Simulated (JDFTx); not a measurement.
## Geometry relaxation of PtSe (part 1 of 2)

- system: PtSe (2 atoms in the cell)
- method: Kohn-Sham DFT of a periodic cell, LDA, SPMS-PBE-1.0, no spin polarisation (JDFTx 1.7.0 (patched build))

The structure was built on a prototype by a generator; it need not be a known phase. It belongs to a series of runs on one base structure; here: relaxed cell strained by 0.01 in Voigt component 1.

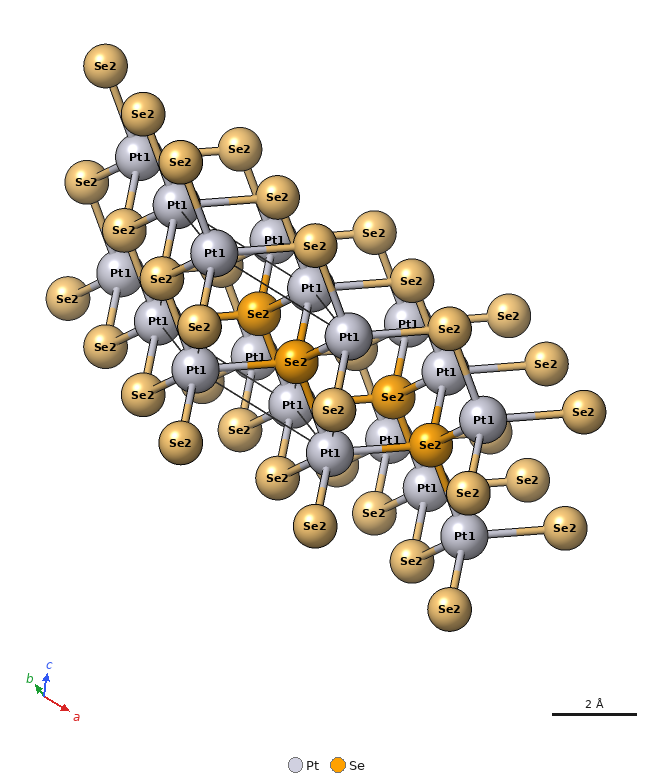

*The input geometry (ball-and-stick view of the reduced cell, repeated 2 × 2 × 1, seen slightly off an axis; neighbours outside the cell are drawn fainter; atoms are numbered from 1 in the order of the input). An atom can appear more than once, as a periodic image.*

The input:
```
lattice \
    0.0000000000     5.4102670083     5.4102670083 \
    5.3567000082     0.0000000000     5.3567000082 \
    5.3567000082     5.3567000082     0.0000000000
coords-type Lattice
ion Pt     0.0000000000     0.0000000000     0.0000000000 1
ion Se     0.2500000200     0.2500000200     0.2500000200 1

ion-species pseudo/Pt.upf
ion-species pseudo/Se.upf
elec-cutoff 40 320
elec-ex-corr lda-PW
kpoint-folding 3 3 3
elec-n-bands 17
electronic-SCF nIterations 100 energyDiffThreshold 1e-10
electronic-minimize nIterations 30 energyDiffThreshold 1e-7
forces-output-coords Cartesian
ionic-minimize nIterations 20 energyDiffThreshold 1e-8 knormThreshold 2e-5

dump-name run.$VAR
dump End Ecomponents EigStats BandEigs Kpoints Forces Stress
```

Hardware: 1 thread of Intel Xeon @ 2.50GHz (Skylake/Cascade Lake), 64 GiB of memory available, shared host.

Command:
```bash
jdftx -c 1 -i PtSe.in -o PtSe.out
```

Log:
```
*************** JDFTx 1.7.0 (patched build) ***************

Input parsed successfully to the following command list (including defaults):
[... the input with its defaults ...]

---------- Setting up symmetries ----------

Non-trivial transmission matrix:
[   1   0   0  ]
[   0   1   0  ]
[   0  -1   1  ]
with reduced lattice vectors:
[      0.000000      0.000000      5.410267  ]
[      5.356700     -5.356700      5.356700  ]
[      5.356700      5.356700      0.000000  ]

Found 16 point-group symmetries of the bravais lattice
Found 8 space-group symmetries with basis
Applied RMS atom displacement 1.86182e-07 bohrs to make symmetries exact.

---------- Initializing the Grid ----------
R =
[            0      5.41027      5.41027  ]
[       5.3567            0       5.3567  ]
[       5.3567       5.3567            0  ]
unit cell volume = 310.487
G =
[  -0.580672   0.586479   0.586479  ]
[   0.580672  -0.586479   0.586479  ]
[   0.580672   0.586479  -0.586479  ]
Minimum fftbox size, Smin = [  64  64  64  ]
Chosen fftbox size, S = [  64  64  64  ]

---------- Initializing tighter grid for wavefunction operations ----------
R =
[            0      5.41027      5.41027  ]
[       5.3567            0       5.3567  ]
[       5.3567       5.3567            0  ]
unit cell volume = 310.487
G =
[  -0.580672   0.586479   0.586479  ]
[   0.580672  -0.586479   0.586479  ]
[   0.580672   0.586479  -0.586479  ]
Minimum fftbox size, Smin = [  44  44  44  ]
Chosen fftbox size, S = [  48  48  48  ]

---------- Exchange Correlation functional ----------
Initalized Slater LDA exchange.
Initalized Perdew-Wang LDA correlation.

---------- Setting up pseudopotentials ----------
Width of ionic core gaussian charges (only for fluid interactions / plotting) set to 0

Reading pseudopotential file 'pseudo/Pt.upf':
  'Pt' pseudopotential, 'PBE' functional
  WARNING: this pseudopotential is for another kind of functional than that of the calculation, 'lda-PW'.
  Generated using ONCVPSP code by D. R. Hamann
  18 valence electrons, 4 orbitals, 8 projectors, 1001 radial grid points, with lMax = 3
    5S    l: 0   occupation:  2.0   eigenvalue: -3.741794
    5P    l: 1   occupation:  6.0   eigenvalue: -2.058654
    5D    l: 2   occupation:  9.0   eigenvalue: -0.225689
    6S    l: 0   occupation:  1.0   eigenvalue: -0.207978
  Core radius for overlap checks: 2.27 bohrs.

Reading pseudopotential file 'pseudo/Se.upf':
  'Se' pseudopotential, 'PBE' functional
  WARNING: this pseudopotential is for another kind of functional than that of the calculation, 'lda-PW'.
  Generated using ONCVPSP code by D. R. Hamann
  16 valence electrons, 3 orbitals, 6 projectors, 1001 radial grid points, with lMax = 2
    3D    l: 2   occupation: 10.0   eigenvalue: -1.952304
    4S    l: 0   occupation:  2.0   eigenvalue: -0.635300
    4P    l: 1   occupation:  4.0   eigenvalue: -0.239292
  Core radius for overlap checks: 2.04 bohrs.

Initialized 2 species with 2 total atoms.

Folded 1 k-points by 3x3x3 to 27 k-points.

---------- Setting up k-points, bands, fillings ----------
Adding inversion symmetry to k-mesh for non-inversion-symmetric unit cell.
Reduced to 6 k-points under symmetry.
Computing the number of bands and number of electrons
Calculating initial fillings.
nElectrons:  34.000000   nBands: 17   nStates: 6

----- Setting up reduced wavefunction bases (one per k-point) -----
average nbasis = 3754.037 , ideal nbasis = 3751.693

---------- Setting up ewald sum ----------
Optimum gaussian width for ewald sums = 2.440997 bohr.
Real space sum over 1331 unit cells with max indices [  5  5  5  ]
Reciprocal space sum over 2197 terms with max indices [  6  6  6  ]

---------- Allocating electronic variables ----------
Initializing wave functions:  linear combination of atomic orbitals
Pt pseudo-atom occupations:   s ( 2 0 )  p ( 6 )  d ( 10 )
Se pseudo-atom occupations:   s ( 2 )  p ( 4 )  d ( 10 )
	FillingsUpdate:  mu: +0.462116443  nElectrons: 34.000000
LCAOMinimize: Iter:   0  Etot: -227.6127338683419907  |grad|_K:  1.456e-02  alpha:  1.000e+00
	FillingsUpdate:  mu: +0.464769301  nElectrons: 34.000000
LCAOMinimize: Iter:   1  Etot: -227.7458964099439527  |grad|_K:  9.746e-04  alpha:  4.184e-01  linmin: -6.224e-02  cgtest:  3.098e-01
LCAOMinimize: Encountered beta<0, resetting CG.
	FillingsUpdate:  mu: +0.471416305  nElectrons: 34.000000
LCAOMinimize: Iter:   2  Etot: -227.7465596295278374  |grad|_K:  4.567e-04  alpha:  6.878e-01  linmin:  6.857e-02  cgtest: -4.141e-01
	FillingsUpdate:  mu: +0.470778899  nElectrons: 34.000000
LCAOMinimize: Iter:   3  Etot: -227.7466460139560240  |grad|_K:  1.259e-04  alpha:  4.256e-01  linmin: -5.318e-05  cgtest:  5.761e-01
LCAOMinimize: Encountered beta<0, resetting CG.
LCAOMinimize: None of the convergence criteria satisfied after 3 iterations.

-------- Electronic minimization -----------
Will mix electronic density at each iteration.
SCF: Cycle:  0   Etot: -227.813289506353470   dEtot: -1.022e-01   |Residual|: 1.063e-01   |deigs|: 5.939e-03
SCF: Cycle:  1   Etot: -227.821226287347258   dEtot: -7.937e-03   |Residual|: 5.118e-02   |deigs|: 2.217e-02
SCF: Cycle:  2   Etot: -227.822625208458362   dEtot: -1.399e-03   |Residual|: 1.657e-02   |deigs|: 1.668e-02
SCF: Cycle:  3   Etot: -227.822596098361942   dEtot: +2.911e-05   |Residual|: 2.002e-02   |deigs|: 1.104e-02
SCF: Cycle:  4   Etot: -227.822950761170006   dEtot: -3.547e-04   |Residual|: 5.844e-03   |deigs|: 4.232e-03
SCF: Cycle:  5   Etot: -227.822997062389902   dEtot: -4.630e-05   |Residual|: 4.768e-03   |deigs|: 2.112e-03
SCF: Cycle:  6   Etot: -227.823015824802496   dEtot: -1.876e-05   |Residual|: 5.229e-03   |deigs|: 7.658e-05
SCF: Cycle:  7   Etot: -227.823016298415951   dEtot: -4.736e-07   |Residual|: 5.387e-03   |deigs|: 1.492e-06
SCF: Cycle:  8   Etot: -227.823009798059729   dEtot: +6.500e-06   |Residual|: 5.945e-03   |deigs|: 1.122e-04
SCF: Cycle:  9   Etot: -227.823011845785317   dEtot: -2.048e-06   |Residual|: 6.024e-03   |deigs|: 1.354e-06
[... 80 further cycles ...]
SCF: Cycle: 90   Etot: -227.823482215580526   dEtot: -3.472e-07   |Residual|: 3.354e-04   |deigs|: 1.619e-06
SCF: Cycle: 91   Etot: -227.823482489717946   dEtot: -2.741e-07   |Residual|: 3.142e-04   |deigs|: 2.084e-06
SCF: Cycle: 92   Etot: -227.823484552759993   dEtot: -2.063e-06   |Residual|: 1.206e-03   |deigs|: 1.063e-06
SCF: Cycle: 93   Etot: -227.823487142055001   dEtot: -2.589e-06   |Residual|: 1.276e-03   |deigs|: 1.563e-06
SCF: Cycle: 94   Etot: -227.823487270874921   dEtot: -1.288e-07   |Residual|: 1.301e-03   |deigs|: 2.602e-06
SCF: Cycle: 95   Etot: -227.823487421572395   dEtot: -1.507e-07   |Residual|: 1.333e-03   |deigs|: 5.828e-07
SCF: Cycle: 96   Etot: -227.823490311776226   dEtot: -2.890e-06   |Residual|: 1.508e-03   |deigs|: 2.152e-06
SCF: Cycle: 97   Etot: -227.823492428266121   dEtot: -2.116e-06   |Residual|: 1.465e-03   |deigs|: 2.152e-06
SCF: Cycle: 98   Etot: -227.823492525179859   dEtot: -9.691e-08   |Residual|: 1.391e-03   |deigs|: 4.042e-06
SCF: Cycle: 99   Etot: -227.823492738259745   dEtot: -2.131e-07   |Residual|: 1.371e-03   |deigs|: 2.970e-06
SCF: None of the convergence criteria satisfied after 100 iterations.

Setting wave functions to eigenvectors of Hamiltonian

# Stress tensor in Cartesian coordinates [Eh/a0^3]:
[ -0.000128868            0            0  ]
[            0  0.000121249            0  ]
[            0            0  0.000121249  ]

# Ionic positions in lattice coordinates:
ion Pt   0.000000010000000   0.000000010000000   0.000000010000000 1
ion Se   0.250000010000000   0.250000010000000   0.250000010000000 1

# Forces in Cartesian coordinates:
force Pt   0.000000000000000  -0.000000000000000   0.000000000000000 1
force Se   0.000000000000000   0.000000000000000  -0.000000000000000 1

# Energy components:
   Eewald =     -145.1848580152198167
       EH =       63.4209096607970082
     Eloc =     -167.9228815196527194
      Enl =      -51.6182339344749650
      Exc =      -43.3882316018646250
 Exc_core =       15.8109243029547955
       KE =      101.0588783692005421
-------------------------------------
     Etot =     -227.8234927382597448

IonicMinimize: Iter:   0  Etot: -227.823492738259745  |grad|_K:       -nan

#--- Lowdin population analysis ---
# oxidation-state Pt +0.352
# oxidation-state Se -0.126

-------- Electronic minimization -----------
Will mix electronic density at each iteration.
SCF: Cycle:  0   Etot: -227.823493032619922   dEtot: -2.944e-07   |Residual|: 2.625e-04   |deigs|: 2.890e-08
SCF: Cycle:  1   Etot: -227.823493236481937   dEtot: -2.039e-07   |Residual|: 1.345e-04   |deigs|: 1.346e-05
[... 96 further cycles ...]
SCF: Cycle: 98   Etot: -227.823507085493816   dEtot: -2.032e-08   |Residual|: 1.847e-05   |deigs|: 5.655e-07
SCF: Cycle: 99   Etot: -227.823507112672701   dEtot: -2.718e-08   |Residual|: 2.643e-05   |deigs|: 6.903e-08
SCF: None of the convergence criteria satisfied after 100 iterations.

Setting wave functions to eigenvectors of Hamiltonian
IonicMinimize: 	Wolfe criterion not satisfied: alpha: 1  (E-E0)/|gdotd0|: -7.21623e+99  gdotd/gdotd0: 0.92419 (taking cubic step)

-------- Electronic minimization -----------
Will mix electronic density at each iteration.
SCF: Cycle:  0   Etot: -227.823507128334313   dEtot: -1.566e-08   |Residual|: 2.443e-06   |deigs|: 3.223e-09
SCF: Cycle:  1   Etot: -227.823507150860792   dEtot: -2.253e-08   |Residual|: 7.398e-06   |deigs|: 8.383e-08
[... 96 further cycles ...]
SCF: Cycle: 98   Etot: -227.823509994066455   dEtot: -1.334e-08   |Residual|: 4.501e-05   |deigs|: 8.413e-07
SCF: Cycle: 99   Etot: -227.823510011584403   dEtot: -1.752e-08   |Residual|: 5.973e-05   |deigs|: 5.017e-07
SCF: None of the convergence criteria satisfied after 100 iterations.

Setting wave functions to eigenvectors of Hamiltonian

# Stress tensor in Cartesian coordinates [Eh/a0^3]:
[ -0.000139023            0            0  ]
[            0  0.000126427            0  ]
[            0            0  0.000126427  ]

# Ionic positions in lattice coordinates:
ion Pt   0.000000010000000   0.000000010000000   0.000000010000000 1
ion Se   0.250000010000000   0.250000010000000   0.250000010000000 1

# Forces in Cartesian coordinates:
force Pt   0.000000000000000   0.000000000000000  -0.000000000000000 1
force Se   0.000000000000000   0.000000000000000  -0.000000000000000 1

# Energy components:
   Eewald =     -145.1848580152198167
       EH =       63.4206440889817813
     Eloc =     -167.9224714534509530
      Enl =      -51.6182826073052468
      Exc =      -43.3882097966021902
 Exc_core =       15.8109243029547955
       KE =      101.0587434690572763
-------------------------------------
     Etot =     -227.8235100115844034

IonicMinimize: Iter:   1  Etot: -227.823510011584403  |grad|_K:       -nan  alpha:  1.000e+00  linmin:  4.839e-02

#--- Lowdin population analysis ---
# oxidation-state Pt +0.352
# oxidation-state Se -0.126

-------- Electronic minimization -----------
Will mix electronic density at each iteration.
SCF: Cycle:  0   Etot: -227.823510021747040   dEtot: -1.016e-08   |Residual|: 1.032e-06   |deigs|: 2.099e-09
SCF: Cycle:  1   Etot: -227.823510042736388   dEtot: -2.099e-08   |Residual|: 1.168e-05   |deigs|: 5.262e-08
[... 7 further cycles ...]
SCF: Cycle:  9   Etot: -227.823510302928753   dEtot: -2.389e-08   |Residual|: 1.176e-04   |deigs|: 5.807e-09
SCF: Cycle: 10   Etot: -227.823510319547267   dEtot: -1.662e-08   |Residual|: 1.301e-04   |deigs|: 5.978e-09
SCF: Converged (|deigs|<1.000000e-08 for 2 iters).

Setting wave functions to eigenvectors of Hamiltonian
```

Cost: the LDA relaxation behind this (2 atoms in its input) took 11 min on one thread of Intel Xeon Platinum 8259CL (Skylake/Cascade Lake). The machine was shared with other jobs.
